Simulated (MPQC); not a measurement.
**AlH2S (SMILES [AlH][SH]) at 3 levels**

Aim: a comparison of 3 runs (UHF/STO-3G, UB3LYP/6-31G*, UPBE0/def2-SVP) of AlH2S. 

The calculation is run with MPQC 2.3.1.

9 further runs of the same task are left out: 6 that didn't finish, 3 set aside as unsound or not needed.

### Step 1. Starting point

AlH2S: 4 atoms, total charge 0, spin state doublet. SMILES: `[AlH][SH]`. Geometry: a GFN2-xTB relaxation, a rough one for these elements and not checked as a minimum.

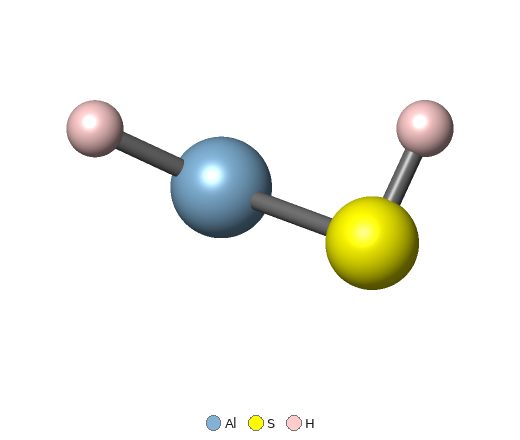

The structure, seen from a chosen angle (aluminium light blue, sulfur yellow, hydrogen pink).

### Step 2. Energy and gradient at UHF/STO-3G (run 1)

File input.in:

```
molecule<Molecule>: (
    symmetry = c1
    unit = angstrom
    { atoms geometry } = {
        Al [ 0.020450      -1.017690      -0.287090 ]
        S  [ 0.929090       0.997900      -0.109060 ]
        H  [ -0.780810      -1.587390       0.940650 ]
        H  [ -0.168730       1.607180      -0.544510 ]
    }
)
basis<GaussianBasisSet>: (
    name = "STO-3G"
    molecule = $:molecule
    basisdir = "."
    puream = yes
)
mpqc: (
    checkpoint = no
    savestate = no
    restart = no
    do_energy = yes
    do_gradient = yes
    optimize = no
    mole<UHF>: (
        molecule = $:molecule
        basis = $:basis
        total_charge = 0
        multiplicity = 2
        memory = 1000000000
        print_evals = yes
        print_npa = yes
        maxiter = 120
        value_accuracy = 1e-08
        guess_wavefunction<ExtendedHuckelWfn>: (
            molecule = $:molecule
            total_charge = 0
            multiplicity = 2
            basis<GaussianBasisSet>: (
                name = "STO-3G"
                molecule = $:molecule
            )
        )
    )
)
```

The basis set STO-3G is read from a file made from the Basis Set Exchange's data (not shown).

The run is started by

```
$ mpqc input.in > input.out
```

The program printed:

```text
MPQC: Massively Parallel Quantum Chemistry
[...]
  USCF::init: total charge = 0
[...]
  iter     1 energy = -594.8380493947 delta = 6.68060e-01
[...]
  <S^2>      = 0.757268
  total scf energy = -633.3012047883
[...]
Value of the MolecularEnergy: -633.3012047883
  Gradient of the MolecularEnergy:
      1    0.0041768984
      2   -0.0062649586
      3   -0.0174318919
      4    0.0113201987
      5    0.0217983801
      6   -0.0019088402
      7   -0.0155868816
      8   -0.0150093223
      9    0.0191986149
     10    0.0000897845
     11   -0.0005240992
     12    0.0001421173
[...]
      symmetry = c1
[...]
      nbasis = 20
[...]
    nalpha = 16
    nbeta = 15
[...]
```

It took 0.28 s on 1 thread of Arm Neoverse N1, shared host.

### Step 3. Energy and gradient at UB3LYP/6-31G(d) (spherical functions) (run 2)

File input.in:

```
% AlH2S
molecule<Molecule>: (
   symmetry = c1
   unit = angstrom
   { atoms geometry } = {
      Al [ 0.020450      -1.017690      -0.287090 ]
      S  [ 0.929090       0.997900      -0.109060 ]
      H  [ -0.780810      -1.587390       0.940650 ]
      H  [ -0.168730       1.607180      -0.544510 ]
   }
)
basis<GaussianBasisSet>: (
   name = "6-31G*"
   molecule = $:molecule
   basisdir = "."
   puream = yes
)
mpqc: (
   checkpoint = no
   savestate = no
   restart = no
   do_energy = yes
   do_gradient = yes
   optimize = no
   mole<UKS>: (
      molecule = $:molecule
      basis = $:basis
      total_charge = 0
      multiplicity = 2
      memory = 1000000000
      print_evals = yes
      print_npa = yes
      maxiter = 120
      value_accuracy = 1e-08
      functional<StdDenFunctional>: ( name = "B3LYP" )
      integrator<RadialAngularIntegrator>: ( grid = xfine )
      guess_wavefunction<UHF>: (
         molecule = $:molecule
         total_charge = 0
         multiplicity = 2
         memory = 1000000000
         value_accuracy = 1e-3
         basis<GaussianBasisSet>: (
            name = "STO-3G"
            molecule = $:molecule
         )
      )
   )
)
```

The basis set 6-31G* is read from a file made from the Basis Set Exchange's data (not shown).

The run is started by

```
$ mpqc input.in > input.out
```

The program printed:

```text
MPQC: Massively Parallel Quantum Chemistry
[...]
      USCF::init: total charge = 0
[...]
      iter     1 energy = -632.4653222800 delta = 5.35513e-01
[...]
  Integrated electron density error = -0.000304311281
  iter     1 energy = -641.4198472726 delta = 2.65869e-01
  Integrated electron density error = -0.000234801604
  iter     2 energy = -641.7030581903 delta = 5.08555e-02
[...]
  Integrated electron density error = -0.000000265670
  iter    58 energy = -641.8017952351 delta = 1.49967e-08
  Integrated electron density error = -0.000000265670
  iter    59 energy = -641.8017952351 delta = 1.25231e-08
  Integrated electron density error = -0.000000265670
  iter    60 energy = -641.8017952351 delta = 1.18788e-08
[...]
  <S^2>      = 0.752272
  total scf energy = -641.8017952351
[...]
  Integrated electron density error = -0.000000266909
  Total Gradient:
[...]
Value of the MolecularEnergy: -641.8017952351
  Gradient of the MolecularEnergy:
      1   -0.0019847184
      2    0.0042951502
      3    0.0094669024
      4   -0.0146750810
      5   -0.0013294211
      6   -0.0054911738
      7    0.0052967464
      8    0.0034512156
      9   -0.0084999206
     10    0.0113630530
     11   -0.0064169447
     12    0.0045241921
[...]
        symmetry = c1
[...]
        nbasis = 40
[...]
      nalpha = 16
      nbeta = 15
[...]
```

It took 70 s on 1 thread of Arm Neoverse N1, shared host.

### Step 4. Energy and gradient at UPBE0/def2-SVP (run 3)

File input.in:

```
% emacs should use -*- KeyVal -*- mode
molecule<Molecule>: (
    symmetry = c1
    unit = angstrom
    { atoms geometry } = {
        Al [ 0.020450 -1.017690 -0.287090 ]
        S  [ 0.929090 0.997900 -0.109060 ]
        H  [ -0.780810 -1.587390 0.940650 ]
        H  [ -0.168730 1.607180 -0.544510 ]
    }
)
basis<GaussianBasisSet>: (
    name = "def2-SVP"
    molecule = $:molecule
    basisdir = "."
    puream = yes
)
mpqc: (
    checkpoint = no
    savestate = no
    restart = no
    do_energy = yes
    do_gradient = yes
    optimize = no
    mole<UKS>: (
        molecule = $:molecule
        basis = $:basis
        total_charge = 0
        multiplicity = 2
        memory = 1000000000
        print_evals = yes
        print_npa = yes
        maxiter = 120
        value_accuracy = 1e-08
        functional<SumDenFunctional>: (
            a0 = 0.25
            coefs = [ 0.75 1 ]
            funcs: [ <PBEXFunctional>: () <PBECFunctional>: () ]
        )
        integrator<RadialAngularIntegrator>: ( grid = xfine )
        guess_wavefunction<ExtendedHuckelWfn>: (
            molecule = $:molecule
            total_charge = 0
            multiplicity = 2
            basis<GaussianBasisSet>: (
                name = "STO-3G"
                molecule = $:molecule
            )
        )
    )
)
```

The basis set def2-SVP is read from a file made from the Basis Set Exchange's data (not shown).

The run is started by

```
$ mpqc input.in > input.out
```

The program printed:

```text
MPQC: Massively Parallel Quantum Chemistry
[...]
  USCF::init: total charge = 0
[...]
  Integrated electron density error = -0.000237939151
  iter     1 energy = -618.7936203046 delta = 2.09259e-01
  Integrated electron density error = -0.000239595755
  iter     2 energy = -639.8739597101 delta = 1.29958e-01
[...]
  Integrated electron density error = 0.000000118561
  iter    47 energy = -641.3437946454 delta = 1.66560e-08
  Integrated electron density error = 0.000000118560
  iter    48 energy = -641.3437946454 delta = 1.36813e-08
  Integrated electron density error = 0.000000118560
  iter    49 energy = -641.3437946454 delta = 1.29203e-08
[...]
  <S^2>      = 0.752260
  total scf energy = -641.3437946454
[...]
  Integrated electron density error = 0.000000116453
  Total Gradient:
[...]
Value of the MolecularEnergy: -641.3437946454
  Gradient of the MolecularEnergy:
      1   -0.0029936796
      2   -0.0002509943
      3    0.0080141280
      4   -0.0138093837
      5    0.0018054163
      6   -0.0047760072
      7    0.0052198364
      8    0.0038056218
      9   -0.0076670434
     10    0.0115832269
     11   -0.0053600438
     12    0.0044289226
[...]
        symmetry = c1
[...]
        nbasis = 46
[...]
      nalpha = 16
      nbeta = 15
[...]
```

It took 76 s on 1 thread of Arm Neoverse N1, shared host.

### Step 5. The series

| run | level | starting guess | integration grid | energy (Eh) | ⟨S²⟩ | largest force (eV/Å) | wall time |
| --- | --- | --- | --- | --- | --- | --- | --- |
| 1 | UHF/STO-3G | huckel STO-3G | – | -633.301205 | 0.757 | 1.488 | 0.28 s |
| 2 | UB3LYP/6-31G* (spherical functions) | STO-3G | xfine | -641.801795 | 0.752 | 0.809 | 70 s |
| 3 | UPBE0/def2-SVP | huckel STO-3G | xfine | -641.343795 | 0.752 | 0.757 | 76 s |

### Step 6. Results

| quantity | value |
| --- | --- |
| run 3: total energy | -641.34379 Eh |
| run 3: ⟨S²⟩ | 0.752 |
| run 3: largest force on an atom | 0.757 eV/Å |

**Reading.** Totals of different functionals can't be ranked against each other. In run 1 the basis is minimal, so the values are rough. All runs together took 2.4 min, the longest 76 s.
